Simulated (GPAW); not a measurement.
# Se K-edge XANES of Se (Selenium, P3_221), part 2 of 3

What does one-electron theory with a core hole give for the Se K edge of Se (Selenium, P3_221)?

GPAW 26.7.0; X-ray absorption from dipole matrix elements to empty bands, plane-wave PAW LDA.

So far. Step 2 (The field without a hole): The mesh shows a gap of 1.33 eV, so the hole is first treated in a charged cell, without the excited electron. Step 3 (Spectrum without a core hole, Se atom 1): Main maxima below 30 eV (height): 1.4 eV (2.68), 12.0 eV (0.89) and 26.6 eV (0.83). A K edge sees empty p states on the absorber.

## (5) Spectrum with FCH, Se atom 1

The holes are 6.6 Å apart. In GPAW the data set carries the hole's charge, so charge=0 means a charged cell and charge=-1 a neutral one. The excited electron is left out and a uniform background balances the charge. After the field has converged, empty bands are computed with the density fixed and the dipole matrix elements are summed.

xas.py

```python
import numpy as np
from ase import Atoms
from ase.parallel import parprint, paropen
from gpaw import GPAW, PW, FermiDirac, Mixer, MixerDif, setup_paths
from gpaw.test import gen
setup_paths.insert(0, '.')
gen('Se', name='fch1s', xcname='LDA', corehole=(1, 0, 1), write_xml=True)
from gpaw.mpi import world
world.barrier()

atoms = Atoms('Se9',
    cell=[[-4.35517, 0, 4.94945],
     [2.177585, 3.77168786, 4.94945],
     [-2.177585, 3.77168786, -4.94945]],
    scaled_positions=[[0.90566667, 0.68866667, 0.09433333],
     [0.239, 0.022, 0.761],
     [0.57233333, 0.35533333, 0.42766667],
     [0.35011111, 0.35011111, 0.86688889],
     [0.68344444, 0.68344444, 0.53355556],
     [0.01677778, 0.01677778, 0.20022222],
     [0.91088889, 0.12788889, 0.87211111],
     [0.24422222, 0.46122222, 0.53877778],
     [0.57755556, 0.79455556, 0.20544444]],
    pbc=True)
atoms.calc = calc = GPAW(legacy_gpaw=True, mode=PW(430), xc='LDA', setups={0: 'fch1s'},
    kpts={'size': (3, 3, 3), 'gamma': True}, occupations=FermiDirac(0.02),
    charge=0, mixer=Mixer(0.1, 5, 50), maxiter=150,
    convergence={'density': 0.0001}, txt='scf.txt')
energy = atoms.get_potential_energy() + calc.get_reference_energy()
ef = calc.get_fermi_level()
out = dict(energy=energy, fermi=ef, forces=atoms.get_forces().tolist())
parprint(f'all-electron energy {energy:.4f} eV, Fermi level {ef:.4f} eV')
ev = np.array([[calc.get_eigenvalues(k, s) for k in range(len(calc.get_ibz_k_points()))] for s in range(calc.get_number_of_spins())])
out['homo'], out['lumo'], out['counts'] = ev[ev < ef].max(), ev[ev > ef].min(), sorted(set((ev < ef).sum((0, 2)).tolist()))
out['filled'] = (ev[:, 0] < ef).sum(1).tolist()

from ase.units import Ha
from gpaw.xas import dipole_matrix_elements
nb = int(calc.get_number_of_electrons() / 2) + 148
top, nb = nb, nb + 8 + nb // 12
nscf = calc.fixed_density(kpts={'size': (3, 3, 3), 'gamma': True}, nbands=nb,
    convergence={'bands': top, 'eigenstates': 1e-5}, maxiter=60, txt='nscf.txt')
cell = atoms.cell.array
ops = [cell.T @ U.T @ np.linalg.inv(cell.T) for U in nscf.wfs.kd.symmetry.op_scc]
filled = [27]  # bands filled in the ground state, by spin
E = np.arange(-6, 34, 0.1)
fwhm = np.interp(E, [4, 25], [2.33, 3.5])
Y, X, zero, highest = 0, 0, 1e9, 1e9
for spin in range(nscf.get_number_of_spins()):
    wfs = nscf.wfs
    A = dipole_matrix_elements(wfs.setups[0])
    eps = np.zeros((wfs.kd.nibzkpts, nb))
    d = np.zeros((3, A.shape[1], wfs.kd.nibzkpts, nb), complex)
    for kpt in wfs.kpt_u:
        if kpt.s == spin and 0 in kpt.P_ani:
            eps[kpt.k] = kpt.eps_n * Ha
            d[:, :, kpt.k] = (kpt.weight * wfs.nspins / 2) ** 0.5 * np.inner(A, kpt.P_ani[0])
    world.sum(eps)
    world.sum(d)
    T = np.einsum('amkn,bmkn->abkn', d, d.conj()).real
    T = sum(np.einsum('ai,ijkn,bj->abkn', R, T, R) for R in ops) / len(ops)
    empty = np.ones_like(eps, bool) & (np.arange(nb) >= filled[spin])
    zero, highest = min(zero, eps[empty].min()), min(highest, eps[:, top - 1].min())
    lines = [(eps, T, empty)] if spin == 0 else lines + [(eps, T, empty)]
for eps, T, empty in lines:
    f = np.einsum('aakn->akn', T).reshape(3, -1)
    x = eps.ravel() - zero
    w = np.interp(x, E, fwhm) / 2.35482
    g = np.exp(-0.5 * ((E[:, None] - x) / w) ** 2) / (w * (2 * np.pi) ** 0.5)
    Y = Y + (f * empty.ravel()) @ g.T
    X = X + (f * ~empty.ravel()) @ g.T
out.update(E=E.round(2).tolist(), xas=Y.tolist(), xes=X.tolist(), zero=zero, valid=highest - zero, nk=len(eps), nb=nb)
for i in range(0, len(E), 10):
    parprint(f'{E[i]:7.2f}', *(f'{v:10.3e}' for v in Y[:, i]))
import json
with paropen('out.json', 'w') as f:
    json.dump(out, f)
```

The run is started by

```console
$ OMP_NUM_THREADS=1 mpirun -n 4 gpaw python xas.py
```

Numbers of over 12 decimals in the logs are rounded to 6 here.

Log:

```text
Input parameters:
  convergence: {density: 0.0001}
  kpts: {gamma: True,
         size: (3, 3, 3)}
  maxiter: 150
  mixer: {backend: pulay,
          beta: 0.1,
          method: separate,
          nmaxold: 5,
          weight: 50}
  mode: {ecut: 430.0,
         name: pw}
  occupations: {fixmagmom: False,
                name: fermi-dirac,
                width: 0.02}
  setups: {0: fch1s}

Initialize ...

[... PAW data sets ...]

Reference energy: -581473.380213  # eV

Spin-paired calculation

[... convergence settings ...]
Symmetries present (total): 1
  [... symmetry matrices ...]

27 k-points: 3 x 3 x 3 Monkhorst-Pack grid
14 k-points in the irreducible part of the Brillouin zone
       k-points in crystal coordinates                weights
   0:     0.00000000    0.00000000    0.00000000          1/27
   1:     0.00000000    0.00000000    0.33333333          2/27
   2:     0.00000000    0.33333333   -0.33333333          2/27
   3:     0.00000000    0.33333333    0.00000000          2/27
   4:     0.00000000    0.33333333    0.33333333          2/27
   5:     0.33333333   -0.33333333   -0.33333333          2/27
   6:     0.33333333   -0.33333333    0.00000000          2/27
   7:     0.33333333   -0.33333333    0.33333333          2/27
   8:     0.33333333    0.00000000   -0.33333333          2/27
   9:     0.33333333    0.00000000    0.00000000          2/27
          ...
  13:     0.33333333    0.33333333    0.33333333          2/27

Wave functions: Plane wave expansion
  Cutoff energy: 430.000 eV
  Number of coefficients (min, max): 4939, 4951
  Pulay-stress correction: 0.000000 eV/Ang^3 (de/decut=0.000000)
  Using FFTW library
  Wavefunction extrapolation:
    Improved wavefunction reuse through dual PAW basis

Occupation numbers: Fermi-Dirac:
  width: 0.0200  # eV

Eigensolver
   Davidson(niter=2)

Densities:
  Coarse grid: 32*32*32 grid
  Fine grid: 64*64*64 grid
  Total Charge: 1.000000

Density mixing:
  Method: separate
  Backend: pulay
  Linear mixing parameter: 0.1
  old densities: 5
  Width of damping distribution: 1.1
  Damping of long wavelength oscillations: 50

[... Hamiltonian set-up ...]
Number of atoms: 9
Number of atomic orbitals: 36
Number of bands in calculation: 36
Number of valence electrons: 54
Bands to converge: occupied

... initialized

Initializing position-dependent things.

Density initialized from atomic densities
Creating initial wave functions:
  36 bands from LCAO basis set

                Se
                    Se

                 Se

                Se
         Se         Se

                 Se

                   Se
                Se

Atomic positions and initial magnetic moments

Positions:
   0 Se    -2.650121    2.953232    7.424175    ( 0.0000,  0.0000,  0.0000)
   1 Se    -2.650121    2.953232   -2.474725    ( 0.0000,  0.0000,  0.0000)
   2 Se    -2.650121    2.953232    2.474725    ( 0.0000,  0.0000,  0.0000)
   3 Se    -2.650121    4.590144   -0.824908    ( 0.0000,  0.0000,  0.0000)
   4 Se    -2.650121    4.590144    4.124542    ( 0.0000,  0.0000,  0.0000)
   5 Se    -0.472536    0.818456   -0.824908    ( 0.0000,  0.0000,  0.0000)
   6 Se    -5.587683    3.771688    0.824908    ( 0.0000,  0.0000,  0.0000)
   7 Se    -1.232513    3.771688    0.824908    ( 0.0000,  0.0000,  0.0000)
   8 Se    -1.232513    3.771688    5.774358    ( 0.0000,  0.0000,  0.0000)

Unit cell:
           periodic     x           y           z      points  spacing
  1. axis:    yes   -4.355170    0.000000    4.949450    32     0.1869
  2. axis:    yes    2.177585    3.771688    4.949450    32     0.1869
  3. axis:    yes   -2.177585    3.771688   -4.949450    32     0.1869

  Lengths:   6.592766   6.592766   6.592766
  Angles:  110.207118 110.207118  69.792882

Effective grid spacing dv^(1/3) = 0.1952

iter:   1   -54.101063
iter:   2   -52.439613   -1.75  -1.00
iter:   3   -51.240813   -1.90  -1.09
iter:   4   -51.094303   -2.61  -1.25
iter:   5   -51.013626   -2.65  -1.39
iter:   6   -50.993567   -3.29  -2.00
iter:   7   -50.989114c  -3.76  -2.33
iter:   8   -50.988430c  -4.22  -2.57
iter:   9   -50.988320c  -4.60  -2.84
iter:  10   -50.988301c  -5.04  -3.04
iter:  11   -50.988282c  -5.37  -3.15
iter:  12   -50.988279c  -5.68  -3.35
iter:  13   -50.988280c  -6.03  -3.66
iter:  14   -50.988278c  -6.30  -3.84
iter:  15   -50.988278c  -6.73  -4.04c
iter:  16   -50.988278c  -7.12  -4.18c
iter:  17   -50.988277c  -7.50c -4.24c

Converged after 17 iterations.

Dipole moment: (-12.601199, -11.588462, -4.928720) |e|*Ang

Energy contributions relative to reference atoms: (reference = -581473.380213)

Kinetic:        +42.234124
Potential:      -56.633714
External:        +0.000000
XC:             -36.187793
Entropy (-ST):   -0.000000
Local:           -0.400895
SIC:             +0.000000
--------------------------
Free energy:    -50.988277
Extrapolated:   -50.988277

Showing only first 2 kpts
 Kpt  Band  Eigenvalues  Occupancy
  0    25      3.92780    2.00000
  0    26      4.10646    2.00000
  0    27      5.15048    0.00000
  0    28      5.57054    0.00000

  1    25      3.55396    2.00000
  1    26      4.09039    2.00000
  1    27      5.07491    0.00000
[...]
Fermi level: 4.54315

Gap: 0.945 eV
Transition (v -> c):
  (s=0, k=0, n=26, [0.00, 0.00, 0.00]) -> (s=0, k=2, n=27, [0.00, 0.33, -0.33])
Direct/indirect transitions are different
Direct gap: 0.985 eV
Transition at: (s=0, k=1, n=26, [0.00, 0.00, 0.33])

Forces in eV/Ang:
  0 Se   -0.85728   -1.56902   -0.04254
  1 Se   -0.51103   -0.80445    0.07806
  2 Se   -0.51629   -0.80983   -0.05167
  3 Se   -0.40425    0.77121   -0.06030
  4 Se   -0.00603    0.49995    0.34140
  5 Se   -0.48839    1.43291    1.17336
  6 Se    0.71725    0.13117   -0.24121
  7 Se    0.83042   -0.13811   -0.09344
  8 Se    1.23499    0.48458   -1.10380
Scalar-relativistic atomic LDA calculation for Se (Selenium, Z=34)
Core hole in 1s state (1s occupation: 1.0)
600 radial gridpoints.
|------------------------------------------------|
|------------------------------------------------|
[... the atom generator's iteration count ...]

Energy contributions:
-------------------------
Kinetic:    +1992.176532
XC:           -74.936171
Potential:  -3877.301897
-------------------------
Total:      -1960.061536

state      eigenvalue         ekin         rmax
-----------------------------------------------
1s^1.0 :  -473.814066   594.491378        0.029
2s^2.0 :   -62.777713   119.273514        0.162
2p^6.0 :   -56.419235   117.661311        0.128
3s^2.0 :    -8.945456    28.579454        0.490
3p^6.0 :    -6.765340    26.386029        0.482
3d^10.0:    -2.900021    21.587394        0.429
4s^2.0 :    -1.105925     4.504829        1.414
4p^4.0 :    -0.649487     3.202895        1.619
-----------------------------------------------
(units: Bohr and Hartree)

Generating PAW setup
Kinetic energy of the core from tauc = 1992.701229521997
Cutoffs:
rc(s)=1.600
rc(p)=1.900
rc(d)=1.600
rc(vbar)=1.440
rc(comp)=1.600
rc(nct)=1.900

Kinetic energy of the core states: 1970.355293
Charge: 1.0
Core electrons: 27.0
Valence electrons: 6.0
Pseudo-core charge: 0.688517
Shape function alpha=3.906
Pseudo-electron charge 7.123653
state    eigenvalue         norm
--------------------------------
4s(2) :    -1.105925     1.147115
*s    :    -0.105925
4p(4) :    -0.649487     1.035227
*p    :     0.350513
*d    :     0.000000
--------------------------------

Diagonalizing with gridspacing h=0.050

state   all-electron     PAW
-------------------------------
4s:      -1.105925    -1.106630
4p:      -0.649487    -0.650084
*d:                   -0.134651
*f:                   -0.017877
-------------------------------
all-electron energy -581524.3685 eV, Fermi level 4.5431 eV
[...]
31.00  7.816e-08  7.737e-08  7.376e-08
  32.00  8.008e-08  7.871e-08  7.712e-08
  33.00  8.114e-08  8.019e-08  8.148e-08
```

Run time: 90 s. Hardware: 4 MPI ranks of Arm Neoverse V2, shared host; peak memory 0.35 GiB; 6 min of CPU time.

The Se K spectrum, Se atom 1, full core hole (charged cell) (energy from the lowest empty level; intensity scaled to a mean of 1 over the first 20 eV; polarised curves are means over the symmetry-equivalent atoms):

| E (eV) | isotropic | ε ⊥ c | ε ∥ c |
| --- | --- | --- | --- |
| -2.0 | 0.16 | 0.17 | 0.14 |
| -0.5 | 1.70 | 1.52 | 2.05 |
| 1.0 | 2.63 | 2.03 | 3.82 |
| 2.5 | 1.03 | 0.89 | 1.32 |
| 4.0 | 0.35 | 0.34 | 0.35 |
| 5.5 | 0.58 | 0.55 | 0.64 |
| 7.0 | 0.87 | 0.85 | 0.91 |
| 8.5 | 0.89 | 0.95 | 0.78 |
| 10.0 | 0.87 | 0.93 | 0.76 |
| 11.5 | 0.97 | 1.03 | 0.87 |
| 13.0 | 1.03 | 1.05 | 0.99 |
| 14.5 | 0.96 | 0.95 | 0.99 |
| 16.0 | 0.89 | 0.89 | 0.88 |
| 17.5 | 0.90 | 0.92 | 0.84 |
| 19.0 | 0.93 | 0.95 | 0.88 |
| 20.5 | 0.91 | 0.91 | 0.91 |
| 22.0 | 0.90 | 0.88 | 0.94 |
| 23.5 | 0.94 | 0.95 | 0.93 |
| 25.0 | 0.96 | 0.97 | 0.92 |
| 26.5 | 0.97 | 0.96 | 0.98 |
| 28.0 | 0.94 | 0.94 | 0.96 |
| 29.5 | 0.87 | 0.88 | 0.85 |
| 31.0 | 0.87 | 0.88 | 0.83 |

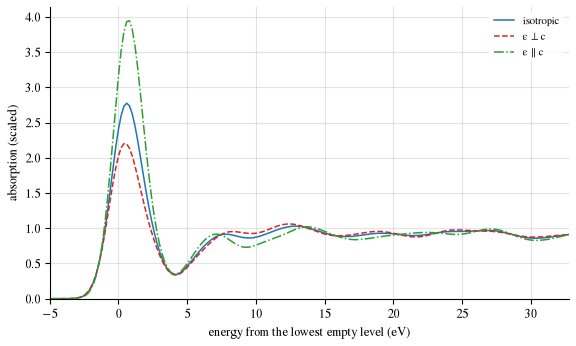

The Se K edge, Se atom 1, full core hole (charged cell): main maxima at 0.6, 13.0 and 26.8 eV.

Main maxima below 30 eV (height): 0.6 eV (2.77), 13.0 eV (1.03) and 26.8 eV (0.97). 

## (6) Excitation energy, Se atom 1

With the excited electron kept in the cell the system stays neutral, and the energy difference is an excitation energy by itself. In a small cell that electron takes up a good share of the lowest empty band, or all of one, which shifts the value from the true onset.

Changed against the first core-hole run: core hole to XCH, with the smearing that suits a partly filled band.

scf.py

```python
import numpy as np
from ase import Atoms
from ase.parallel import parprint, paropen
from gpaw import GPAW, PW, FermiDirac, Mixer, MixerDif, setup_paths
from gpaw.test import gen
setup_paths.insert(0, '.')
gen('Se', name='fch1s', xcname='LDA', corehole=(1, 0, 1), write_xml=True)
from gpaw.mpi import world
world.barrier()

atoms = Atoms('Se9',
    cell=[[-4.35517, 0, 4.94945],
     [2.177585, 3.77168786, 4.94945],
     [-2.177585, 3.77168786, -4.94945]],
    scaled_positions=[[0.90566667, 0.68866667, 0.09433333],
     [0.239, 0.022, 0.761],
     [0.57233333, 0.35533333, 0.42766667],
     [0.35011111, 0.35011111, 0.86688889],
     [0.68344444, 0.68344444, 0.53355556],
     [0.01677778, 0.01677778, 0.20022222],
     [0.91088889, 0.12788889, 0.87211111],
     [0.24422222, 0.46122222, 0.53877778],
     [0.57755556, 0.79455556, 0.20544444]],
    pbc=True)
atoms.calc = calc = GPAW(legacy_gpaw=True, mode=PW(430), xc='LDA', setups={0: 'fch1s'},
    kpts={'size': (3, 3, 3), 'gamma': True}, occupations=FermiDirac(0.04),
    charge=-1, mixer=Mixer(0.1, 5, 50), maxiter=150,
    convergence={'density': 0.0001}, txt='scf.txt')
energy = atoms.get_potential_energy() + calc.get_reference_energy()
ef = calc.get_fermi_level()
out = dict(energy=energy, fermi=ef, forces=atoms.get_forces().tolist())
parprint(f'all-electron energy {energy:.4f} eV, Fermi level {ef:.4f} eV')
ev = np.array([[calc.get_eigenvalues(k, s) for k in range(len(calc.get_ibz_k_points()))] for s in range(calc.get_number_of_spins())])
out['homo'], out['lumo'], out['counts'] = ev[ev < ef].max(), ev[ev > ef].min(), sorted(set((ev < ef).sum((0, 2)).tolist()))
out['filled'] = (ev[:, 0] < ef).sum(1).tolist()
import json
with paropen('out.json', 'w') as f:
    json.dump(out, f)
```

The run is started by

```console
$ OMP_NUM_THREADS=1 mpirun -n 4 gpaw python scf.py
```

Log:

```text
Input parameters:
  charge: -1
  convergence: {density: 0.0001}
  kpts: {gamma: True,
         size: (3, 3, 3)}
  maxiter: 150
  mixer: {backend: pulay,
          beta: 0.1,
          method: separate,
          nmaxold: 5,
          weight: 50}
  mode: {ecut: 430.0,
         name: pw}
  occupations: {fixmagmom: False,
                name: fermi-dirac,
                width: 0.04}
  setups: {0: fch1s}

Initialize ...

[...]
4s(2) :    -1.105925     1.147115
*s    :    -0.105925
4p(4) :    -0.649487     1.035227
*p    :     0.350513
*d    :     0.000000
--------------------------------

Diagonalizing with gridspacing h=0.050

state   all-electron     PAW
-------------------------------
4s:      -1.105925    -1.106630
4p:      -0.649487    -0.650084
*d:                   -0.134651
*f:                   -0.017877
-------------------------------
all-electron energy -581519.1693 eV, Fermi level 5.3456 eV
[key lines of the parts left out:]
Converged after 17 iterations.
Dipole moment: (-12.662682, -11.532554, -5.224724) |e|*Ang
Free energy:    -45.810060
Fermi level: 5.34563
```

Run time: 13 s. Hardware: 4 MPI ranks; peak memory 0.23 GiB; 53 s of CPU time.

## (7) Reference energy of the cell

The cell and mesh change for the next run, so it gets a reference energy of its own.

scf.py

```python
import numpy as np
from ase import Atoms
from ase.parallel import parprint, paropen
from gpaw import GPAW, PW, FermiDirac, Mixer, MixerDif, setup_paths
from gpaw.test import gen
setup_paths.insert(0, '.')
gen('Se', name='nch1s', xcname='LDA', corehole=(1, 0, 0), write_xml=True)
from gpaw.mpi import world
world.barrier()

atoms = Atoms('Se3',
    cell=[[4.35517, 0, 0],
     [-2.177585, 3.77168786, 0],
     [0, 0, 4.94945]],
    scaled_positions=[[0.783, 0.783, 0.5],
     [0, 0.217, 0.83333333],
     [0.217, 0, 0.16666667]],
    pbc=True)
atoms.calc = calc = GPAW(legacy_gpaw=True, mode=PW(430), xc='LDA', setups={0: 'nch1s'},
    kpts={'size': (5, 5, 4), 'gamma': True}, occupations=FermiDirac(0.02),
    charge=0, mixer=Mixer(0.1, 5, 50), maxiter=150,
    convergence={'density': 0.0001}, txt='scf.txt')
energy = atoms.get_potential_energy() + calc.get_reference_energy()
ef = calc.get_fermi_level()
out = dict(energy=energy, fermi=ef, forces=atoms.get_forces().tolist())
parprint(f'all-electron energy {energy:.4f} eV, Fermi level {ef:.4f} eV')
ev = np.array([[calc.get_eigenvalues(k, s) for k in range(len(calc.get_ibz_k_points()))] for s in range(calc.get_number_of_spins())])
out['homo'], out['lumo'], out['counts'] = ev[ev < ef].max(), ev[ev > ef].min(), sorted(set((ev < ef).sum((0, 2)).tolist()))
out['filled'] = (ev[:, 0] < ef).sum(1).tolist()
import json
with paropen('out.json', 'w') as f:
    json.dump(out, f)
```

Log:

```text
Input parameters:
  convergence: {density: 0.0001}
  kpts: {gamma: True,
         size: (5, 5, 4)}
  maxiter: 150
  mixer: {backend: pulay,
          beta: 0.1,
          method: separate,
          nmaxold: 5,
          weight: 50}
  mode: {ecut: 430.0,
         name: pw}
  occupations: {fixmagmom: False,
                name: fermi-dirac,
                width: 0.02}
  setups: {0: nch1s}

Initialize ...

[...]
4s(2) :    -0.642093     1.095786
*s    :     0.357907
4p(4) :    -0.244602     1.027373
*p    :     0.755398
*d    :     0.000000
--------------------------------

Diagonalizing with gridspacing h=0.050

state   all-electron     PAW
-------------------------------
4s:      -0.642093    -0.642657
4p:      -0.244602    -0.244988
*d:                    0.040490
*f:                    0.073581
-------------------------------
all-electron energy -198063.7462 eV, Fermi level 4.8080 eV
[key lines of the parts left out:]
Converged after 22 iterations.
Dipole moment: (0.000000, 0.000000, -0.000000) |e|*Ang
Free energy:    -12.225254
Fermi level: 4.80804
```

It took 7.9 s on 4 MPI ranks; peak memory 0.17 GiB; 31 s of CPU time.

[end of part 2 of 3]

[Banner, clock and machine lines of the logs are left out without a mark of their own.]

[Logs are printed without paths, hosts, clocks, repeated set-up lines and the standing remarks that a program may print on its own settings, such as how far it seeks lower states.]

[Hosts, paths, dates, database ids (printed as entryN), source tags and the programs' standing remarks are cut or masked in the printed files.]

[Lists of maxima count a maximum above −3 eV only where it reaches 4 % of the highest in the window and stands out from its surroundings by 2 % of it (1.5 % where it reaches 55 %); shoulders and weaker maxima are passed over, and of the rest the first, up to two pre-edge ones and the few strongest are named.]
